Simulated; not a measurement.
**Single-point calculation of Ge2Cl**

System: Ge2Cl (P6₃mc, 6 atoms in the cell).
Method: DFT, PBE, dispersion d3bj, plane waves, PAW, spin-polarised.

The structure was made by a generator, so it may or may not be a known phase. Some settings of this run were made unusual or wrong on purpose. Figures and captions count atoms from 1; the log counts them from 0 in places.

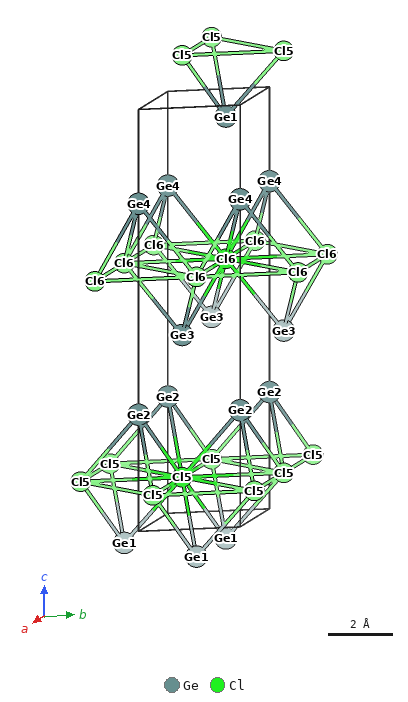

The structure as given in the input (ball-and-stick view of the cell of the calculation, seen slightly off an axis; neighbours outside the cell are drawn fainter; atoms are numbered from 1 in the order of the input). An atom can appear more than once, as a periodic image.

**The input**
```yaml
crystal:
  lattice:
    - [3.2726582032, 0.0, 0.0]
    - [-1.6363291016, 2.8342051418, 0.0]
    - [0.0, 0.0, 13.4338791707]
  atoms:
    - { symbol: Ge, position: [0.3333333333, 0.6666666667, 0.9475181928] }
    - { symbol: Ge, position: [0.0, 0.0, 0.276507167] }
    - { symbol: Ge, position: [0.6666666667, 0.3333333333, 0.4475181928] }
    - { symbol: Ge, position: [0.0, 0.0, 0.776507167] }
    - { symbol: Cl, position: [0.6666666667, 0.3333333333, 0.1104834901] }
    - { symbol: Cl, position: [0.3333333333, 0.6666666667, 0.6104834901] }
basis:
  ecutwfc: 420
kpoints:
  mp_grid: { grid: [12, 12, 4] }
hamiltonian:
  xc: pbe
  dispersion: d3bj
scf:
  occupations: { method: gaussian, width: 0.1 }
  max_iter: 100
output:
  forces: true
  eigenvalues: true
  stress: true
magnetization:
  spin_polarized: true
  initial_magnetization: 40
```

Launch command:
```bash
dft run input.yaml --threads 1 --pin off --max-ram 2560MiB --backend cpu --events-out ev --progress --plain --runs-dir out
```

**What the program printed**
```
Engine: dft, x86_64-unknown-linux-gnu
Pseudopotentials: kind: paw
Pseudopotential: Ge, paw, valence charge 14, recommended cutoff 420 eV (normal), Ge.paw
Pseudopotential: Cl, paw, valence charge 7, recommended cutoff 420 eV (normal), Cl.paw
Functional definition: PBE
  parameter kappa = 0.804
  parameter beta = 0.06672455060314922
  exchange = pbe_x(kappa = kappa, mu = beta*pi^2/3)
  correlation = pbe_c(beta = beta)
Crystal: 6 atoms, lattice volume = 124.604 Å³
Basis set: ecut = 420 eV, 2469 PW (Γ), exchange–correlation on 48×48×180 points (8 copies of the dense FFT grid, shifted against one another)
Bands: 66, of which v1, the nominal top of the filled ones, is band 35 counted from 1 (34 counted from 0)
Symmetry: 12 space group operations
Space group: P63mc (ITA 186), of the structure as read, at distance tolerance 5.0e-5 Å
Magnetic group: BNS 186.203 (UNI 1433), of the structure as read, at distance tolerance 5.0e-5 Å
k-points: 57 of 576 (time reversal used)
Non-local potential: Ge, projectors of the file, l = 0: 2, l = 1: 2, l = 2: 3, l = 3: 1
Non-local potential: Cl, projectors of the file, l = 0: 2, l = 1: 2, l = 2: 2
PAW form: soft (Blöchl's): semilocal exchange-correlation on the pseudo side does not see the compensation charge
PAW one-centre angular grid: Ge, 590 points (default); XC on 64 Gauss nodes
PAW one-centre angular grid: Cl, 110 points (default); XC on 64 Gauss nodes
Initial density: superposition of atomic densities (chi_scale 0.1, normalization cell, long waves kept (reshape's long-wave potential 0.81 eV rms))
Starting moments: Σ|m| = 40 μB on 6 of 6 sites
Initial wavefunctions: pseudopotential atomic-orbital guess
Functional: x = pbe(κ = 0.804, μ = 0.2195149727645171), c = pbe(β = 0.06672455060314922)
SCF iter   1: F=—  HF=-19020.359619 eV  |F-HF|=—  |Δ(HF+E_count)|=         —  Δρ=5.34e-1 (↑5.34e-1 ↓3.03e-1)  dr2=1.25e2  dr2_m=1.90e2  M=40.000 μB ∫|m|=40.000 μB  β_m=1.00  ethr=3.10e-3  ⟨swp⟩=10.1  Hψ=36242  notcnv=0  defer=17
preconditioner: auto → Kerker (q_TF=auto, 2.478 Å⁻¹)  [metal: Δε(μ)=0.000 eV  Ē_g=n/a eV  σ=0.100 eV  W_gap=0.00  n_scr=40 (ndim 8)  ℏωp=17.9 eV  f_vac=0.000  D(μ)=79.39/eV (n_scr^D=2660)]
spin=Collinear: Kerker preconditioning applied to the charge; magnetization (m = ρ↑ − ρ↓) channel mixes plain (no charge-response kernel on spin).
SCF iter   2: F=—  HF=-19280.956966 eV  |F-HF|=—  |Δ(HF+E_count)|=         —  Δρ=2.48e-1 (↑1.69e-1 ↓2.48e-1)  dr2=5.81e1  dr2_m=4.67e1  M=7.652 μB ∫|m|=7.653 μB  β_m=0.30  ethr=3.10e-3  ⟨swp⟩=3.6  Hψ=23240  notcnv=0  defer=674
Mixer restart at iter 2: flushing history
SCF iter   3: F=—  HF=-19298.666293 eV  |F-HF|=—  |Δ(HF+E_count)|=    1.77e1  Δρ=1.75e-1 (↑1.29e-1 ↓1.75e-1)  dr2=1.50e1  dr2_m=2.56e1  M=5.175 μB ∫|m|=5.176 μB  β_m=0.30  ethr=3.10e-3  ⟨swp⟩=3.5  Hψ=16995  notcnv=0  defer=692
SCF iter   4: F=—  HF=-19314.078176 eV  |F-HF|=—  |Δ(HF+E_count)|=    1.54e1  Δρ=1.23e-1 (↑1.03e-1 ↓1.23e-1)  dr2=2.10e0  dr2_m=1.45e1  M=3.334 μB ∫|m|=3.352 μB  β_m=0.30  ethr=3.10e-3  ⟨swp⟩=3.3  Hψ=16333  notcnv=0  defer=939
SCF iter   5: F=—  HF=-19325.405588 eV  |F-HF|=—  |Δ(HF+E_count)|=    1.13e1  Δρ=8.42e-2 (↑8.42e-2 ↓7.94e-2)  dr2=2.16e-1  dr2_m=7.62e0  M=2.445 μB ∫|m|=2.463 μB  β_m=0.30  ethr=3.00e-3  ⟨swp⟩=2.4  Hψ=12007  notcnv=0  defer=933
SCF iter   6: F=—  HF=-19333.102161 eV  |F-HF|=—  |Δ(HF+E_count)|=    7.70e0  Δρ=5.99e-2 (↑5.99e-2 ↓5.78e-2)  dr2=1.50e-1  dr2_m=3.94e0  M=2.025 μB ∫|m|=2.041 μB  β_m=0.30  ethr=3.09e-4  ⟨swp⟩=2.1  Hψ=10632  notcnv=0  defer=930
SCF iter   7: F=—  HF=-19336.481316 eV  |F-HF|=—  |Δ(HF+E_count)|=    3.38e0  Δρ=4.33e-2 (↑4.33e-2 ↓4.24e-2)  dr2=1.45e-2  dr2_m=2.09e0  M=1.536 μB ∫|m|=1.553 μB  β_m=0.30  ethr=2.15e-4  ⟨swp⟩=2.5  Hψ=13479  notcnv=0  defer=930
SCF iter   8: F=—  HF=-19338.205829 eV  |F-HF|=—  |Δ(HF+E_count)|=    1.72e0  Δρ=3.12e-2 (↑3.12e-2 ↓3.11e-2)  dr2=5.73e-3  dr2_m=1.11e0  M=1.209 μB ∫|m|=1.225 μB  β_m=0.30  ethr=2.07e-5  ⟨swp⟩=2.0  Hψ=11608  notcnv=0  defer=928
Mixer restart at iter 8: flushing history
spin-set hold released at iteration 8 (site moments contracting): the magnetisation degrees of freedom join the quasi-Newton model from the next iteration; the mixer history was flushed
SCF iter   9: F=—  HF=-19339.142949 eV  |F-HF|=—  |Δ(HF+E_count)|=   9.37e-1  Δρ=2.29e-2 (↑2.29e-2 ↓2.26e-2)  dr2=4.38e-3  dr2_m=5.93e-1  M=0.947 μB ∫|m|=0.961 μB  β_m=0.65  ethr=8.19e-6  ⟨swp⟩=2.0  Hψ=9494  notcnv=0  defer=928
SCF iter  10: F=—  HF=-19340.164066 eV  |F-HF|=—  |Δ(HF+E_count)|=    1.02e0  Δρ=2.14e-3 (↑2.14e-3 ↓1.89e-3)  dr2=2.01e-3  dr2_m=4.45e-3  M=0.193 μB ∫|m|=0.201 μB  β_m=0.82  ethr=6.25e-6  ⟨swp⟩=2.0  Hψ=13217  notcnv=0  defer=928
SCF iter  11: F=—  HF=-19340.174240 eV  |F-HF|=—  |Δ(HF+E_count)|=   1.02e-2  Δρ=8.88e-4 (↑8.06e-4 ↓8.88e-4)  dr2=5.69e-4  dr2_m=7.56e-4  M=0.087 μB ∫|m|=0.090 μB  β_m=0.91  ethr=2.87e-6  ⟨swp⟩=2.0  Hψ=10946  notcnv=0  defer=926
SCF iter  12: F=—  HF=-19340.176431 eV  |F-HF|=—  |Δ(HF+E_count)|=   2.19e-3  Δρ=3.05e-4 (↑3.05e-4 ↓2.82e-4)  dr2=2.51e-4  dr2_m=5.12e-5  M=0.024 μB ∫|m|=0.024 μB  β_m=0.77  ethr=8.12e-7  ⟨swp⟩=2.0  Hψ=10646  notcnv=0  defer=926
SCF iter  13: F=—  HF=-19340.176347 eV  |F-HF|=—  |Δ(HF+E_count)|=   8.42e-5  Δρ=6.48e-5 (↑6.48e-5 ↓6.41e-5)  dr2=4.40e-5  dr2_m=2.32e-6  M=0.003 μB ∫|m|=0.004 μB  β_m=0.88  ethr=3.58e-7  ⟨swp⟩=2.0  Hψ=10536  notcnv=0  defer=926
SCF iter  14: F=—  HF=-19340.176725 eV  |F-HF|=—  |Δ(HF+E_count)|=   3.78e-4  Δρ=2.93e-5 (↑2.93e-5 ↓1.74e-5)  dr2=7.36e-6  dr2_m=3.40e-7  M=-0.002 μB ∫|m|=0.002 μB  β_m=0.94  ethr=6.28e-8  ⟨swp⟩=2.1  Hψ=8261  notcnv=0  defer=926
SCF iter  15: F=—  HF=-19340.176725 eV  |F-HF|=—  |Δ(HF+E_count)|=   3.07e-7  Δρ=1.30e-5 (↑1.30e-5 ↓1.21e-5)  dr2=9.97e-7  dr2_m=4.95e-8  M=-0.001 μB ∫|m|=0.001 μB  β_m=0.80  ethr=1.05e-8  ⟨swp⟩=2.2  Hψ=10177  notcnv=0  defer=926
SCF iter  16: F=—  HF=-19340.176725 eV  |F-HF|=—  |Δ(HF+E_count)|=   5.91e-7  Δρ=5.01e-6 (↑4.83e-6 ↓5.01e-6)  dr2=6.96e-8  dr2_m=1.87e-8  M=-0.000 μB ∫|m|=0.000 μB  β_m=0.84  ethr=1.43e-10  ⟨swp⟩=10.2  Hψ=35605  notcnv=0
SCF iter  17: F=—  HF=-19340.176725 eV  |F-HF|=—  |Δ(HF+E_count)|=   3.65e-8  Δρ=1.27e-6 (↑1.27e-6 ↓9.76e-7)  dr2=5.67e-9  dr2_m=6.79e-10  M=-0.000 μB ∫|m|=0.000 μB  β_m=0.92  ethr=9.95e-11  ⟨swp⟩=3.2  Hψ=16360  notcnv=0
SCF iter  18: F=-19340.176725 eV  HF=-19340.176725 eV  |F-HF|=1.09e-10  |Δ(HF+E_count)|=   3.90e-9  Δρ=2.63e-7 (↑2.41e-7 ↓2.63e-7)  dr2=2.94e-10  dr2_m=3.36e-11  M=0.000 μB ∫|m|=0.000 μB  ethr=8.10e-12  ⟨swp⟩=3.1  Hψ=13744  notcnv=0
WARN: dispersion: an atom stands within reach of a switch of its C6 between two reference coordination numbers of its element: through that C6 alone, e_disp changes by 0.025 eV or more while the distances to its neighbours run over a stretch of 0.05 Å that contains this geometry (sites counted from 0 in the run's list of atoms or, in a supercell that it derives, in that cell's: here a list of 6) — site 0 (Ge): coordination number 3.162 (about 2.63 to 3.70 with every neighbour 0.05 Å farther or nearer), switch near 3.408 between the references 2.919 (weight 0.87) and 3.897 (weight 0.13), e_disp changing by some 0.06 eV; site 1 (Ge): coordination number 3.054 (about 2.53 to 3.57 with every neighbour 0.05 Å farther or nearer), switch near 3.408 between the references 2.919 (weight 0.93) and 3.897 (weight 0.06), e_disp changing by some 0.06 eV; site 2 (Ge): coordination number 3.162 (about 2.63 to 3.70 with every neighbour 0.05 Å farther or nearer), switch near 3.408 between the references 2.919 (weight 0.87) and 3.897 (weight 0.13), e_disp changing by some 0.06 eV; site 3 (Ge): coordination number 3.054 (about 2.53 to 3.57 with every neighbour 0.05 Å farther or nearer), switch near 3.408 between the references 2.919 (weight 0.93) and 3.897 (weight 0.06), e_disp changing by some 0.06 eV; some 0.24 eV in sum. This is how the published method behaves, and the energy and the forces stay consistent. Where you compare this geometry's total energy with another's, compare their components.e_disp too, and, where the geometries are yours to choose, keep both on one side of the switch, which a site's coordination number tells: a relaxation that ends in reach of it can search the other side under relax.adjacent_minimum: search, except where no move that the cell, the constraints and the symmetry allow carries the atom there
SCF 1 converged in 18 iterations: F = -19340.176725 eV  dr2 = 2.94e-10
  greatest PAW one-centre occupation: 0.998 electrons in one spin orbital (limit 2), on the Ge atom at site 2 (counted from 0), in its partial waves of l = 2
```

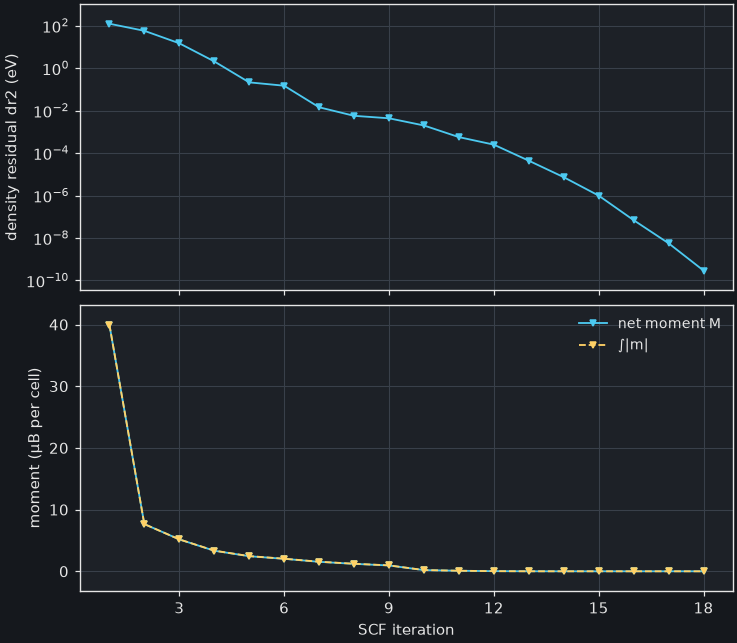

Convergence of the self-consistent field: density residual dr2 and magnetic moment against the SCF iteration. The residual falls at every step. The net moment goes from 40.0 to 0.0 μB per cell, and ∫|m| falls to zero.

```
WARN: the starting moments were not kept: the SCF closed with an absolute magnetisation of 2.0e-5 μB, where they sum to 40 μB in size (6 sites). That is at most 0.1 of that sum. Measured as dr2_m measures the in/out step, that magnetisation stands 1.2e-11 eV from none, at or under the dr2_threshold of 1.0e-7 eV: it is no larger than a step whose dr2_m would equal this threshold. The system may hold no moment; this SCF shows only that its start led to no more than that. To try another start: raise the starting moments (crystal.atoms[].spin, magnetization.per_species, magnetization.initial_magnetization, or on a non-collinear deck that types none of these the spinor_matrix: blocks that start its atoms; where the total moment is fixed, keep their sum and leave initial_magnetization as it is; typed ones take the place of any that the run laid by itself, positive ones on a crystal's lanthanoids without a Hubbard term where scf.initial_density.shell_occupations: [] is typed) or, if the notice of its spin-set hold's release reads "site moments contracting" or "site moments show no strong build", lengthen the hold (scf.mixing.spin_hold: { on: { confirm: 4 } }). Each may lead to a state that holds a moment. A second SCF, from the converged charge density, with the starting moments and any scf.initial_density.shell_occupations laid on it anew, would have followed, and was not run: the deck does not ask for one (magnetization.retry_lost_moments is false, the default). To let it run, set magnetization.retry_lost_moments: true and run the deck again, where that key's refused combinations let it; where memory then withholds it, that run's warning says so.
SCF converged after 18 iterations
Magnetization: 0.0000 μB (35.0000 up, 35.0000 down)
Absolute magnetization: 0.0000 μB (∫|ρ↑−ρ↓|, with the PAW one-centre terms)
Spin contamination: 0.0000 ħ² per cell (⟨S²⟩ above its minimum at these occupations)
Per-site moments (μB) at R_I (Å): [(2.4371071279124654e-6, 1.1928983341333086), (2.6714711126671596e-6, 1.205779394333047), (2.4371071280435984e-6, 1.1928983341333088), (2.6714711124940675e-6, 1.205779394333047), (4.796324018915914e-7, 1.1928983341333086), (4.79632401794012e-7, 1.1928983341333088)]
Free energy (F): -19340.176725 eV
Harris-Foulkes:  -19340.176725 eV  (|F-HF|=1.09e-10)
Internal energy: -19340.159880 eV  (E = F + TS)
E sigma→0 (E₀):  -19340.168303 eV
Entropy (-TS):   -0.016844 eV (-2.807 meV/atom)
Fermi energy:    8.258931 eV
--- Per-component energies (eV) ---
  E_band       = -593.753407
  E_kinetic    = 756.100970
  E_local      = -9840.372298  (includes V_loc(G=0)·N_el)
  E_nonlocal   = 1711.757498
  E_hartree    = 4241.577327
  E_xc         = -513.271778
  E_vxc        = -497.368179  (∫ρ·V_xc dr)
  E_paw        = -9376.984375  (= ΣΔE_a)
  E_vpaw       = -1207.027223  (= ΣTr[D̂ρ^β])
  E_aug_tail   = 0.001532  (compensation charges beyond the density's cutoff)
  E_ewald      = -6316.977379
  E_disp       = -1.991378  (pairwise vdW)
  E_smearing   = -0.016844  (= −TS)
  E_closure    = -0.000000  (closes the sum)
  Σ components = -19340.176725   (vs F -19340.176725, Δ=0.00e0)
--- Forces (eV/Å), atoms counted from 1 ---
  atom   1  Ge    -0.00000000     0.00000000    -0.00686442
  atom   2  Ge     0.00000000     0.00000000    -0.00243294
  atom   3  Ge    -0.00000000    -0.00000000    -0.00686442
  atom   4  Ge    -0.00000000    -0.00000000    -0.00243294
  atom   5  Cl    -0.00000000    -0.00000000     0.00928912
  atom   6  Cl     0.00000000     0.00000000     0.00928912
  max |Σ_I F_I| component: 1.65e-5 eV/Å
--- Stress (GPa, compression-positive) ---
       -0.043695       0.000000       0.000000
        0.000000      -0.043695       0.000000
       -0.000000      -0.000000      -0.029148
  P = ⅓ Tr σ = -0.0388 GPa (-0.388 kbar)
--- Band table (eV; the first three rows and the last of 114) ---
  k-point 0 ↑: bands = ["-16.6212", "-16.6209", "-16.6008", "-16.6008", "-16.6007", "-16.6007", "-16.5893", "-16.5889", "-16.5786", "-16.5786", "-16.5785", "-16.5785", "-16.5469", "-16.5469", "-16.5468", "-16.5468", "-16.5402", "-16.5402", "-16.5401", "-16.5401", "-7.9568", "-7.9314", "-3.2334", "-2.6510", "-0.9447", "0.7175", "2.8925", "5.7517", "6.5686", "6.5686", "6.5713", "6.5713", "7.2166", "10.2337", "12.6708", "12.9990", "12.9990", "13.2647", "13.2647", "14.1600", "14.1600", "14.5910", "14.5910", "14.6749", "15.6494", "16.1149", "17.5043", "18.7110", "18.8154", "18.8154", "19.1252", "19.1252", "19.5880", "19.5880", "19.6259", "19.7277", "19.7277", "20.1080", "21.2948", "21.2948", "21.9100", "21.9100", "22.0529", "22.0922", "22.6059", "22.8619"]
  k-point 1 ↑: bands = ["-16.6212", "-16.6210", "-16.6008", "-16.6008", "-16.6007", "-16.6007", "-16.5893", "-16.5890", "-16.5786", "-16.5786", "-16.5785", "-16.5785", "-16.5469", "-16.5469", "-16.5468", "-16.5468", "-16.5402", "-16.5402", "-16.5401", "-16.5401", "-7.9531", "-7.9352", "-3.1700", "-2.7711", "-0.7205", "0.3975", "3.3004", "5.1315", "6.5690", "6.5690", "6.5709", "6.5709", "7.8548", "9.7943", "13.0262", "13.0293", "13.0293", "13.2132", "13.2132", "14.2347", "14.2347", "14.3474", "14.5354", "14.5354", "15.8226", "16.0984", "17.6086", "18.3996", "18.7874", "18.7874", "18.9759", "18.9759", "19.7941", "19.7941", "19.8645", "19.9891", "19.9891", "20.1149", "21.0291", "21.0291", "21.4299", "21.4299", "21.8604", "22.1007", "23.0218", "23.1163"]
  k-point 2 ↑: bands = ["-16.6211", "-16.6211", "-16.6008", "-16.6008", "-16.6008", "-16.6008", "-16.5891", "-16.5891", "-16.5785", "-16.5785", "-16.5785", "-16.5785", "-16.5469", "-16.5469", "-16.5469", "-16.5469", "-16.5401", "-16.5401", "-16.5401", "-16.5401", "-7.9442", "-7.9442", "-2.9955", "-2.9955", "-0.1976", "-0.1976", "4.1619", "4.1619", "6.5699", "6.5699", "6.5699", "6.5699", "8.8727", "8.8727", "13.1115", "13.1115", "13.1115", "13.1115", "13.7040", "13.7040", "14.3937", "14.3937", "14.3937", "14.3937", "16.0189", "16.0189", "17.9302", "17.9302", "18.8187", "18.8187", "18.8187", "18.8187", "20.0832", "20.0832", "20.1780", "20.1780", "20.1780", "20.1780", "20.8554", "20.8554", "20.8554", "20.8554", "21.9223", "21.9223", "23.0820", "23.0820"]
  k-point 56 ↓: bands = ["-16.6203", "-16.6203", "-16.6096", "-16.6096", "-16.6094", "-16.6094", "-16.5687", "-16.5687", "-16.5624", "-16.5624", "-16.5573", "-16.5573", "-16.5502", "-16.5502", "-16.5436", "-16.5436", "-16.5280", "-16.5280", "-16.5275", "-16.5275", "-6.7502", "-6.7502", "1.2558", "1.2558", "1.3161", "1.3161", "3.5392", "3.5392", "3.8222", "3.8222", "3.9148", "3.9148", "6.2349", "6.2349", "7.1210", "7.1210", "7.2585", "7.2585", "9.5467", "9.5467", "11.7079", "11.7079", "12.0210", "12.0210", "16.6511", "16.6511", "18.2766", "18.2766", "19.8634", "19.8634", "20.1001", "20.1001", "20.6979", "20.6979", "21.9207", "21.9207", "23.2726", "23.2726", "23.5691", "23.5691", "23.9712", "23.9712", "24.7634", "24.7634", "26.0087", "26.0087"]
```

**Outcome**

| quantity | value |
| --- | --- |
| outcome | converged |
| space group (tolerance 0.01 Å) | P6₃mc (186) |
| electrons treated | 70 |
| free energy | −19340.1767 eV |
| Fermi energy | 8.259 eV |
| gap on the k-point mesh | none (metallic) |
| net moment of the cell | 0.00 μB |
| integrated absolute moment | 0.00 μB |
| pressure | −0.04 GPa |
| largest force (length of the vector) | 0.009 eV/Å |
| hardware | 1 thread of Intel Xeon @ 2.50GHz (Skylake/Cascade Lake), 189 GiB of memory available, shared host |
| wall time | 6.1 min |
| peak memory | 0.83 GiB |

**Notes**

A setting was made wrong on purpose: an impossible spin (`magnetization`). The run converged; whether the setting changed the result can't be told without a sound run beside it. Notes on the run: some starting moments were not kept.
